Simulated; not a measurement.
Geometry relaxation, with input and output: C2H8OZn (part 2 of 2)

C2H8OZn; RKS PBE0-D4/def2-TZVP. The geometry is a transition state displaced along its imaginary mode. The reaction was set up to form Zn1–O5 and C2–H4 and to break Zn1–C2 and H4–O5 (atoms counted from 1 in the order of the input); sticks are drawn by distance alone.

Geometry of the input (Å):
```
Zn -0.1897  -0.2698  -0.1294
C  0.7222  1.1507  1.0817
C  -0.3225  -2.1811  -0.5259
H  -0.3319  1.6642  -0.2487
O  -0.9782  1.5333  -0.8602
H  1.7555  0.8270  0.9691
H  0.7715  2.2631  1.1520
H  0.3337  0.8335  2.0483
H  0.3805  -2.4717  -1.3101
H  -1.3206  -2.5054  -0.8195
H  -0.0397  -2.7155  0.3865
H  -0.7807  1.8717  -1.7439
```

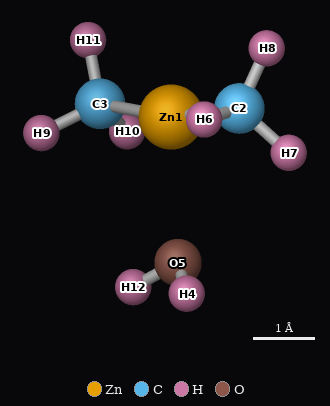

*The geometry at step 20 of the log (ball-and-stick view, seen at a tilt; atoms are numbered from 1 in the order of the input).*

Trajectory as extended XYZ, continued
```
12
Properties=species:S:1:pos:R:3:forces:R:3 step=7 energy=-52661.57163
Zn    0.1776   -0.3570    0.3074   -0.0624  -0.0148  -0.0893
C     0.9566    1.0408    1.4423    0.0436  -0.0070   0.0433
C    -0.3582   -2.0183   -0.5815    0.0581  -0.0465   0.0986
H    -0.6775    2.0699   -0.8386   -0.0774  -0.1709  -0.0572
O    -1.0272    1.2033   -1.0800    0.0827   0.2454  -0.0153
H     2.0500    0.9966    1.4106   -0.0088  -0.0053   0.0175
H     0.6723    2.0611    1.1658   -0.0330  -0.0105  -0.0265
H     0.6607    0.9019    2.4866    0.0148   0.0003  -0.0006
H     0.2505   -2.2161   -1.4692    0.0102   0.0170  -0.0009
H    -1.4052   -1.9976   -0.8965    0.0018   0.0422   0.0250
H    -0.2302   -2.8705    0.0941   -0.0215   0.0003  -0.0617
H    -1.0693    1.1857   -2.0410   -0.0081  -0.0504   0.0671
12
Properties=species:S:1:pos:R:3:forces:R:3 step=9 energy=-52661.58730
Zn    0.1826   -0.3448    0.3607   -0.0029   0.0074  -0.0067
C     0.9641    1.0295    1.5178    0.0071  -0.0021   0.0046
C    -0.3785   -1.9668   -0.5807   -0.0004   0.0021   0.0043
H    -0.6123    2.0942   -1.1082    0.0050  -0.0021  -0.0166
O    -0.9582    1.1980   -1.1056   -0.0017  -0.0127   0.0067
H     2.0431    1.1163    1.3565   -0.0060   0.0024  -0.0001
H     0.5228    2.0141    1.3357   -0.0014   0.0035   0.0133
H     0.8153    0.7980    2.5764    0.0014  -0.0022  -0.0057
H     0.1891   -2.1032   -1.5069    0.0022   0.0021  -0.0013
H    -1.4385   -1.9180   -0.8478   -0.0041  -0.0011   0.0062
H    -0.2315   -2.8651    0.0245   -0.0004  -0.0013  -0.0069
H    -1.0981    0.9479   -2.0225    0.0014   0.0039   0.0024
12
Properties=species:S:1:pos:R:3:forces:R:3 step=10 energy=-52661.57524 accepted=F
Zn    0.1904   -0.3171    0.3739   -0.0242  -0.0122   0.0239
C     0.9645    1.0267    1.5690   -0.0397   0.1452   0.2142
C    -0.3978   -1.9232   -0.5821   -0.0074  -0.0302  -0.0873
H    -0.5490    2.0754   -1.2923   -0.2463  -0.6174  -0.0029
O    -0.8992    1.1789   -1.1471    0.0208   0.2209  -0.6933
H     2.0244    1.1980    1.3378   -0.1266   0.0127   0.0376
H     0.4375    1.9922    1.4841    0.1593  -0.2500   0.0385
H     0.9091    0.7107    2.6246    0.0183   0.1008  -0.3045
H     0.1116   -2.0123   -1.5516   -0.0631  -0.0032   0.1034
H    -1.4777   -1.8893   -0.7765    0.1003  -0.0179   0.0219
H    -0.1904   -2.8397   -0.0205   -0.0228   0.0461  -0.0453
H    -1.1233    0.7997   -2.0192    0.2314   0.4050   0.6937
12
Properties=species:S:1:pos:R:3:forces:R:3 step=12 energy=-52661.59058
Zn    0.1711   -0.3288    0.3760    0.0087  -0.0016   0.0021
C     0.9540    1.0302    1.5494    0.0381   0.0528   0.0932
C    -0.3988   -1.9423   -0.5771   -0.0055  -0.0204  -0.0008
H    -0.5415    2.0752   -1.2286   -0.0356  -0.0960   0.0101
O    -0.9106    1.1908   -1.1361    0.0166   0.0672  -0.1106
H     2.0072    1.2123    1.2970   -0.1177  -0.0088   0.0349
H     0.4216    1.9869    1.4729    0.0589  -0.0971   0.0164
H     0.9219    0.7201    2.6021    0.0170   0.0502  -0.1393
H     0.1255   -2.0407   -1.5342   -0.0121   0.0028   0.0157
H    -1.4726   -1.9137   -0.7901    0.0183  -0.0027   0.0056
H    -0.2011   -2.8535   -0.0053   -0.0061   0.0229  -0.0177
H    -1.0766    0.8633   -2.0260    0.0193   0.0307   0.0903
12
Properties=species:S:1:pos:R:3:forces:R:3 step=14 energy=-52661.59355
Zn    0.1614   -0.3253    0.3913    0.0227   0.0052  -0.0097
C     0.9449    1.0304    1.5677   -0.0242   0.0311   0.0075
C    -0.4139   -1.9315   -0.5715   -0.0080   0.0015  -0.0166
H    -0.4884    2.0597   -1.2915   -0.0148  -0.0378   0.0048
O    -0.8804    1.1913   -1.1623    0.0034   0.0167  -0.0544
H     1.9625    1.2872    1.2538   -0.0315  -0.0002   0.0056
H     0.3526    1.9526    1.5677    0.0352  -0.0549   0.0034
H     1.0053    0.6785    2.6016    0.0068   0.0156  -0.0140
H     0.0760   -2.0021   -1.5496   -0.0146   0.0041   0.0281
H    -1.4951   -1.9165   -0.7442    0.0138  -0.0066   0.0017
H    -0.1806   -2.8496   -0.0264   -0.0038   0.0027  -0.0048
H    -1.0444    0.8255   -2.0366    0.0150   0.0226   0.0484
12
Properties=species:S:1:pos:R:3:forces:R:3 step=16 energy=-52661.59481
Zn    0.1615   -0.3291    0.3922    0.0001   0.0023   0.0050
C     0.9357    1.0302    1.5696    0.0342   0.0389   0.0291
C    -0.4242   -1.9335   -0.5668   -0.0014  -0.0022  -0.0071
H    -0.4606    2.0584   -1.2955    0.0088   0.0139   0.0027
O    -0.8612    1.1942   -1.1724   -0.0033  -0.0139  -0.0014
H     1.9283    1.3390    1.2193   -0.0656  -0.0167   0.0222
H     0.3058    1.9260    1.6119    0.0291  -0.0502   0.0019
H     1.0551    0.6631    2.5943   -0.0017   0.0233  -0.0576
H     0.0438   -1.9947   -1.5555   -0.0061  -0.0009   0.0094
H    -1.5089   -1.9256   -0.7156    0.0091   0.0002   0.0026
H    -0.1725   -2.8536   -0.0332   -0.0024   0.0067  -0.0034
H    -1.0028    0.8255   -2.0482   -0.0007  -0.0014  -0.0034
12
Properties=species:S:1:pos:R:3:forces:R:3 step=18 energy=-52661.59432 accepted=F
Zn    0.1630   -0.3316    0.4033    0.0034  -0.0050  -0.0314
C     0.9363    1.0318    1.5752   -0.0670  -0.0673  -0.0407
C    -0.4294   -1.9256   -0.5650    0.0028  -0.0306   0.0398
H    -0.4547    2.0423   -1.2836   -0.0260  -0.0435  -0.0060
O    -0.8457    1.1690   -1.1871    0.0254   0.0880   0.0084
H     1.9050    1.3686    1.2002    0.0701   0.0387  -0.0286
H     0.2811    1.9033    1.6414   -0.0257   0.0615   0.0153
H     1.0926    0.6589    2.5887    0.0112  -0.0183   0.0548
H     0.0349   -1.9840   -1.5545    0.0096   0.0046  -0.0136
H    -1.5140   -1.9112   -0.7093   -0.0110   0.0010  -0.0016
H    -0.1806   -2.8485   -0.0359   -0.0037  -0.0207  -0.0061
H    -0.9886    0.8269   -2.0734    0.0109  -0.0084   0.0097
12
Properties=species:S:1:pos:R:3:forces:R:3 step=20 energy=-52661.59602
Zn    0.1591   -0.3343    0.3957   -0.0014   0.0010  -0.0018
C     0.9282    1.0309    1.5687    0.0040   0.0063   0.0049
C    -0.4318   -1.9371   -0.5614   -0.0010  -0.0030   0.0016
H    -0.4349    2.0582   -1.2882   -0.0020  -0.0084   0.0013
O    -0.8392    1.1932   -1.1809    0.0041   0.0082  -0.0043
H     1.8898    1.3865    1.1834   -0.0179   0.0004   0.0064
H     0.2634    1.8966    1.6527    0.0110  -0.0124   0.0042
H     1.1050    0.6519    2.5791    0.0016   0.0078  -0.0148
H     0.0267   -1.9956   -1.5543   -0.0008  -0.0004  -0.0001
H    -1.5175   -1.9288   -0.6998    0.0003  -0.0002  -0.0004
H    -0.1751   -2.8581   -0.0322   -0.0003  -0.0012   0.0003
H    -0.9738    0.8366   -2.0629    0.0025   0.0021   0.0028
12
Properties=species:S:1:pos:R:3:forces:R:3 step=22 energy=-52661.59711
Zn    0.1530   -0.3401    0.3971   -0.0020   0.0003  -0.0018
C     0.9167    1.0318    1.5659    0.0201   0.0308   0.0209
C    -0.4427   -1.9445   -0.5535   -0.0029  -0.0027  -0.0011
H    -0.3975    2.0600   -1.2778   -0.0047  -0.0142  -0.0005
O    -0.8115    1.1971   -1.1919    0.0052   0.0099  -0.0051
H     1.8294    1.4571    1.1313   -0.0531  -0.0160   0.0286
H     0.2069    1.8530    1.7183    0.0416  -0.0383   0.0001
H     1.1807    0.6355    2.5515   -0.0091   0.0264  -0.0487
H     0.0098   -2.0047   -1.5491   -0.0010  -0.0010   0.0013
H    -1.5293   -1.9352   -0.6858    0.0026  -0.0003  -0.0009
H    -0.1838   -2.8648   -0.0243    0.0002   0.0003   0.0005
H    -0.9316    0.8548   -2.0817    0.0031   0.0047   0.0066
12
Properties=species:S:1:pos:R:3:forces:R:3 step=24 energy=-52661.59679 accepted=F
Zn    0.1563   -0.3447    0.3844   -0.0583  -0.0049   0.0363
C     0.9008    1.0335    1.5593    0.0694   0.0986   0.0418
C    -0.4573   -1.9559   -0.5434    0.0314  -0.0008  -0.0149
H    -0.3440    2.0599   -1.2572   -0.0110  -0.0159  -0.0014
O    -0.7795    1.2046   -1.2049    0.0149   0.0126  -0.0118
H     1.7284    1.5647    1.0670   -0.1092  -0.0586   0.0876
H     0.1368    1.7791    1.8210    0.1084  -0.1040  -0.0345
H     1.2919    0.6164    2.4953   -0.0431   0.0629  -0.1143
H     0.0010   -2.0381   -1.5347   -0.0043  -0.0095  -0.0022
H    -1.5425   -1.9358   -0.6837    0.0009   0.0109   0.0046
H    -0.2127   -2.8703    0.0031    0.0002   0.0038  -0.0021
H    -0.8791    0.8866   -2.1062    0.0007   0.0048   0.0112
12
Properties=species:S:1:pos:R:3:forces:R:3 step=25 energy=-52661.59110 accepted=F
Zn    0.1573   -0.3384    0.3860   -0.1230  -0.0139   0.1189
C     0.9071    1.0304    1.5711    0.0084  -0.0266  -0.1895
C    -0.4540   -1.9478   -0.5459    0.0832   0.0081  -0.0662
H    -0.3658    2.0447   -1.2637    0.2247   0.4427  -0.0593
O    -0.8176    1.2093   -1.2057   -0.1883  -0.3905   0.2625
H     1.7758    1.4933    1.0964    0.0910   0.0626  -0.0037
H     0.1838    1.8240    1.7685   -0.0753   0.0358   0.0228
H     1.2375    0.6329    2.5299    0.0145  -0.0629   0.0848
H     0.0120   -2.0089   -1.5356   -0.0181  -0.0358  -0.0113
H    -1.5380   -1.9444   -0.6938   -0.0003   0.0292   0.0229
H    -0.1944   -2.8648   -0.0112   -0.0050   0.0037   0.0058
H    -0.9036    0.8697   -2.0960   -0.0119  -0.0525  -0.1878
12
Properties=species:S:1:pos:R:3:forces:R:3 step=27 energy=-52661.59810
Zn    0.1436   -0.3434    0.3953   -0.0029  -0.0011   0.0035
C     0.9053    1.0331    1.5606    0.0107   0.0138   0.0028
C    -0.4529   -1.9526   -0.5468    0.0036   0.0004  -0.0024
H    -0.3590    2.0588   -1.2618    0.0060   0.0123  -0.0031
O    -0.7914    1.2035   -1.1993   -0.0044  -0.0120   0.0081
H     1.7593    1.5262    1.0828   -0.0170  -0.0076   0.0103
H     0.1633    1.8056    1.7879    0.0111  -0.0134  -0.0006
H     1.2583    0.6252    2.5116   -0.0053   0.0071  -0.0160
H     0.0083   -2.0241   -1.5376   -0.0011  -0.0007   0.0015
H    -1.5380   -1.9395   -0.6895    0.0004   0.0008   0.0007
H    -0.2026   -2.8690   -0.0066   -0.0016   0.0006  -0.0001
H    -0.8943    0.8762   -2.0966    0.0005  -0.0002  -0.0047
12
Properties=species:S:1:pos:R:3:forces:R:3 step=29 energy=-52661.59825
Zn    0.1425   -0.3443    0.3951    0.0002  -0.0006   0.0001
C     0.9033    1.0335    1.5594    0.0026   0.0059   0.0055
C    -0.4548   -1.9540   -0.5454    0.0000   0.0007   0.0010
H    -0.3516    2.0595   -1.2603   -0.0036  -0.0078   0.0004
O    -0.7851    1.2040   -1.2008    0.0034   0.0063  -0.0057
H     1.7407    1.5446    1.0723   -0.0078  -0.0032   0.0035
H     0.1531    1.7915    1.8067    0.0068  -0.0075  -0.0009
H     1.2785    0.6225    2.5002   -0.0019   0.0044  -0.0075
H     0.0100   -2.0303   -1.5340    0.0004   0.0003   0.0000
H    -1.5393   -1.9370   -0.6924   -0.0001   0.0000  -0.0004
H    -0.2106   -2.8697   -0.0014   -0.0008   0.0001  -0.0001
H    -0.8866    0.8796   -2.0995    0.0006   0.0015   0.0041
12
Properties=species:S:1:pos:R:3:forces:R:3 step=31 energy=-52661.59838
Zn    0.1398   -0.3453    0.3959    0.0023  -0.0001  -0.0006
C     0.9001    1.0339    1.5589    0.0035   0.0071   0.0059
C    -0.4586   -1.9553   -0.5431   -0.0009   0.0001   0.0004
H    -0.3388    2.0583   -1.2598   -0.0011  -0.0019   0.0003
O    -0.7769    1.2050   -1.2045    0.0008   0.0019  -0.0025
H     1.7084    1.5750    1.0551   -0.0092  -0.0054   0.0052
H     0.1380    1.7677    1.8407    0.0083  -0.0074  -0.0020
H     1.3146    0.6190    2.4814   -0.0034   0.0051  -0.0083
H     0.0152   -2.0390   -1.5269    0.0002   0.0005   0.0009
H    -1.5415   -1.9320   -0.7006    0.0002  -0.0005  -0.0004
H    -0.2255   -2.8702    0.0073   -0.0007   0.0007  -0.0004
H    -0.8749    0.8829   -2.1044    0.0000  -0.0002   0.0014
12
Properties=species:S:1:pos:R:3:forces:R:3 step=33 energy=-52661.59841
Zn    0.1402   -0.3452    0.3973    0.0009   0.0011  -0.0008
C     0.9002    1.0337    1.5607   -0.0014  -0.0009  -0.0002
C    -0.4597   -1.9540   -0.5428   -0.0009  -0.0006   0.0002
H    -0.3365    2.0574   -1.2657    0.0002   0.0002  -0.0004
O    -0.7745    1.2044   -1.2065   -0.0003  -0.0005   0.0009
H     1.6962    1.5864    1.0508    0.0008   0.0007  -0.0006
H     0.1340    1.7574    1.8560   -0.0004   0.0004   0.0003
H     1.3298    0.6176    2.4753    0.0007  -0.0005   0.0009
H     0.0204   -2.0413   -1.5232    0.0002  -0.0001   0.0004
H    -1.5414   -1.9259   -0.7076    0.0004   0.0000  -0.0001
H    -0.2347   -2.8691    0.0106   -0.0002   0.0003  -0.0003
H    -0.8739    0.8787   -2.1048    0.0002  -0.0001  -0.0003
```

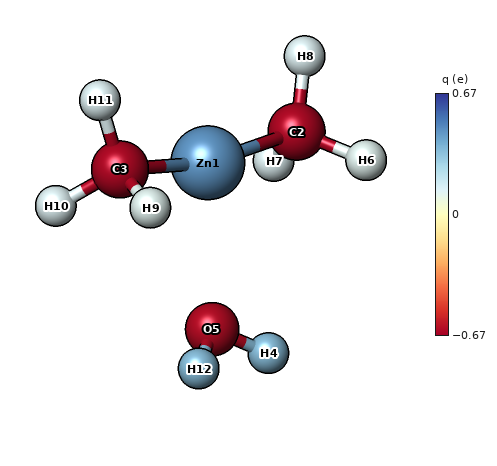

*Mulliken charges, as the colour of each atom (ball-and-stick view, seen at a tilt; atoms are numbered from 1 in the order of the input).*

By element: Zn +0.45, C −0.64, H +0.12 to +0.35 and O −0.62 e.

Summary

| quantity | value |
| --- | --- |
| outcome | converged |
| total energy | −52661.5984 eV |
| mean-field energy | −52661.4521 eV |
| dispersion energy | −0.1463 eV |
| SCF solution under orbital rotations | stable |
| largest force (length of the vector) at the end | 0.002 eV/Å |
| dipole moment | 3.21 D |
| hardware | 8 threads of Arm Neoverse V1, 23 GiB of memory available, shared host |
| wall time | 59 s (CPU time 6.8 min) |
| peak memory | 0.55 GiB |
